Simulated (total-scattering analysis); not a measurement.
# Liquid P: g(r) and the number of neighbours

The sample is liquid P at 900 K, 64 atoms in a periodic box. The method: ab initio molecular dynamics, DFT, PBE-D3(BJ), plane waves, PAW, Langevin thermostat, no spin, fixed volume, run in the unnamed code. The density is 1.70 g/cm³, the mean pressure −0.8 GPa. All curves are averages over 0.9 ps. That is long enough for bond lengths and angles, too short for slow changes of the network. How it was made: a classical melt of Si with the elements renamed and the cell rescaled, then run at 1370 K with the same functional and set to 900 K at once.

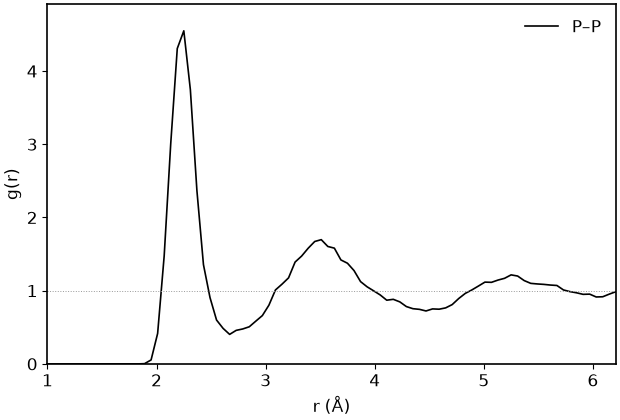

The P–P curve has its first peak at 2.23 Å and its first minimum at 2.72 Å. Counting up to there gives 3.04 P atoms around each P. g(r) doesn't fall to zero there (it stays at 0.45), so the count depends somewhat on where the shell is taken to end.

Unless a measurement is named, the values are calculated.

Measured cost: 57 min on 8 threads of Arm Neoverse V1, shared host (unnamed code, dynamics of 651 steps, PBE-D3(BJ), P, 64 atoms, k-mesh 1×1×1, cutoff 420 eV).
